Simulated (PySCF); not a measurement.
# Run report: C₅H₃O₂S (charge −1), excited-state calculation

- system: C₅H₃O₂S, charge −1, SMILES O=C([O-])c1cccs1
- method: TDDFT CAM-B3LYP/LANL2DZ, vertical, gas phase, core orbitals frozen in the response (PySCF 2.14.0)

Some settings of this run were made unusual or wrong on purpose. The geometry comes from this level: GFN2-xTB.

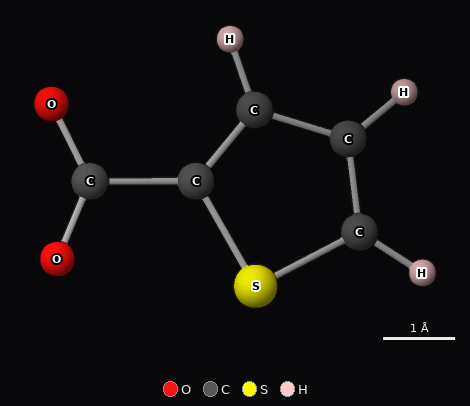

The structure as given in the input (ball-and-stick view, seen at a tilt). Bond lengths as drawn: C–C 1.36 to 1.54 Å, C–H 1.07 to 1.08 Å, C–O 1.24 Å and C–S 1.73 Å.

**Input file**
```
{"job": {"kind": "uv", "xc": "CAM-B3LYP", "basis": "LANL2DZ", "nstates": 25, "ntriplets": 5, "tda": false, "scf": {"level_shift": 2.0, "max_cycle": 98}}, "charge": -1, "multiplicity": 1}
O      2.731714    -0.785249     0.682208
C      2.226411     0.171643     0.083379
O      2.746819     1.160226    -0.447563
C      0.685547     0.127488    -0.020172
C     -0.211469    -0.787790     0.439394
C     -1.553403    -0.462479     0.138069
C     -1.656420     0.703500    -0.551106
S     -0.113462     1.422104    -0.842070
H      0.094527    -1.667090     0.978720
H     -2.400050    -1.069731     0.420955
H     -2.544789     1.190049    -0.907778
```

The first line tells a small driver script what to run in PySCF; the rest is the geometry in Å.

Hardware: 1 CPU thread, shared host.

Launched with:
```bash
OMP_NUM_THREADS=1 python <driver script> task.json out
```

**Output**
```
final grid: 106320 points
cycle   1  E = -351.7369363000  dE =  5.901e-01  |g| = 1.791e+00  |ddm| = 4.733e+00
cycle   2  E = -352.4399539440  dE = -7.030e-01  |g| = 7.422e-01  |ddm| = 1.376e+00
cycle   3  E = -352.5666766587  dE = -1.267e-01  |g| = 4.870e-01  |ddm| = 7.163e-01
cycle   4  E = -352.6207633313  dE = -5.409e-02  |g| = 3.370e-01  |ddm| = 4.814e-01
cycle   5  E = -352.6482899007  dE = -2.753e-02  |g| = 2.413e-01  |ddm| = 3.634e-01
cycle   6  E = -352.6624869750  dE = -1.420e-02  |g| = 1.774e-01  |ddm| = 2.703e-01
cycle   7  E = -352.6703938797  dE = -7.907e-03  |g| = 1.322e-01  |ddm| = 2.029e-01
cycle   8  E = -352.6748521617  dE = -4.458e-03  |g| = 1.016e-01  |ddm| = 1.514e-01
cycle   9  E = -352.6774857460  dE = -2.634e-03  |g| = 7.938e-02  |ddm| = 1.128e-01
cycle  10  E = -352.6791033250  dE = -1.618e-03  |g| = 6.376e-02  |ddm| = 8.549e-02
[... 41 cycles left out ...]
cycle  52  E = -352.6822765896  dE = -2.720e-09  |g| = 1.109e-04  |ddm| = 5.147e-05
cycle  53  E = -352.6822765917  dE = -2.045e-09  |g| = 9.638e-05  |ddm| = 4.476e-05
cycle  54  E = -352.6822765932  dE = -1.540e-09  |g| = 8.372e-05  |ddm| = 3.883e-05
cycle  55  E = -352.6822765944  dE = -1.158e-09  |g| = 7.281e-05  |ddm| = 3.383e-05
cycle  56  E = -352.6822765952  dE = -8.730e-10  |g| = 6.324e-05  |ddm| = 2.921e-05
cycle  57  E = -352.6822765959  dE = -6.562e-10  |g| = 5.481e-05  |ddm| = 2.519e-05
cycle  58  E = -352.6822765964  dE = -4.910e-10  |g| = 4.732e-05  |ddm| = 2.154e-05
cycle  59  E = -352.6822765967  dE = -3.652e-10  |g| = 4.083e-05  |ddm| = 1.856e-05
cycle  60  E = -352.6822765970  dE = -2.748e-10  |g| = 3.523e-05  |ddm| = 1.607e-05
cycle  61  E = -352.6822765972  dE = -2.049e-10  |g| = 3.037e-05  |ddm| = 1.383e-05
level shift removed, Fock matrix diagonalised once more
converged SCF energy = -352.6822765972

Static polarisability (au): isotropic 64.943, principal 27.894 81.035 85.901

Singlet excitations
state   eV       nm        f      main configurations
  1   4.2564    291.3   0.00006   H->L 0.88, H->L+1 0.09
  2   4.3696    283.7   0.00008   H-2->L 0.91
  3   5.0463    245.7   0.00994   H-1->L 0.97
  4   5.7130    217.0   0.17124   H-3->L 0.95
  5   6.1262    202.4   0.07594   H-4->L 0.84, H-3->L+1 0.11
  6   6.6486    186.5   0.00002   H->L+1 0.73, H->L+6 0.12, H->L 0.11
  7   6.7356    184.1   0.00001   H-2->L+1 0.76, H-2->L+6 0.12
  8   7.0081    176.9   0.03393   H-2->L+2 0.52, H->L+2 0.39
  9   7.2431    171.2   0.00002   H-3->L+2 0.58, H-1->L+2 0.32
 10   7.2593    170.8   0.01553   H->L+2 0.48, H-2->L+2 0.40
 11   7.2973    169.9   0.00082   H-1->L+2 0.52, H-3->L+2 0.37
 12   7.3523    168.6   0.00905   H-1->L+1 0.88
 13   7.6792    161.5   0.00046   H-4->L+2 0.85, H-1->L+2 0.11
 14   7.7640    159.7   0.00964   H-5->L 0.86
 15   7.8853    157.2   0.30492   H-3->L+1 0.79, H-4->L 0.10
 16   8.1130    152.8   0.00063   H->L+6 0.69, H-2->L+6 0.14, H->L+1 0.13
 17   8.2597    150.1   0.10161   H-4->L+1 0.93
 18   8.3013    149.4   0.00003   H-2->L+6 0.69, H->L+6 0.13, H-2->L+1 0.12
 19   8.5642    144.8   0.00052   H-6->L 0.65, H-9->L 0.12, H-8->L 0.08
 20   8.6489    143.4   0.00354   H-2->L+3 0.67, H->L+3 0.23
 21   8.7059    142.4   0.00085   H-3->L+3 0.92
 22   8.8396    140.3   0.09406   H->L+3 0.66, H-2->L+3 0.17
 23   8.9063    139.2   0.00073   H-1->L+3 0.91
 24   9.1067    136.1   0.04282   H-7->L 0.89
 25   9.1222    135.9   0.00018   H-8->L 0.64, H-6->L 0.11, H-11->L 0.10

Triplet excitations (Tamm-Dancoff, eV): 3.6913 4.0139 4.0622 4.0942 4.7768
```

**Outcome**

| quantity | value |
| --- | --- |
| outcome | converged |
| total energy | −352.682277 hartree |
| HOMO | −3.05 eV |
| LUMO | 4.40 eV |
| mean polarisability | 64.94 a.u. |
| lowest singlet excitation | 4.26 eV |
| wall time | 32 s |
| peak memory | 0.51 GiB |

Some settings of this run were drawn to be unusual or wrong. It converged; results that depend on the unusual settings are not reference values. The basis has no diffuse functions, and an anion's excited states can lie above the energy that detaches an electron; such roots aren't bound states.

Hardware used: one thread of Arm Neoverse V1. The machine was shared with other jobs.
